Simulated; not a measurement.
# Electrostatic potential of Te/Sr(100)

A slab of Te/Sr(100) between vacuum on both sides (PBE, 4 × 4 k-points in the plane). The curve is the electrostatic potential energy of an electron, averaged over planes parallel to the surface; zero is the Fermi level.

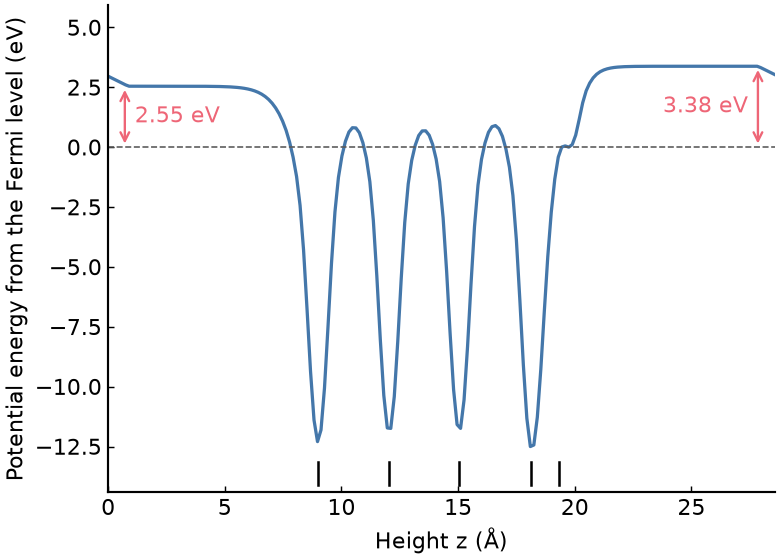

Away from the slab the potential is flat, and its height above the Fermi level is the work function: 3.38 eV on the upper face and 2.55 eV on the lower one. The difference of 0.83 eV is the step that the slab's dipole makes between its two sides. The kink at the cell's edge is the counter-step of the dipole correction. The ticks at the foot mark the five atomic layers, the adsorbate among them, 10.3 Å from the first to the last. There is one Te atom to 37.0 Å² of surface. Te sits on the upper face alone, in hollows; whether it would rather sit elsewhere isn't told here. The lower face is bare. Near the atoms the curve depends on how their cores are smoothed; only its flat parts count here. With so few layers the work function can still change by about a tenth of an eV as the slab grows.

Unless a measurement is named, the values are calculated.

Measured cost: 3.6 min on 4 threads of Arm Neoverse V2, shared host (relaxation of atoms and DOS, PBE, Sr8Te, 18 atoms, k-mesh 4×4×1, cutoff 420 eV).
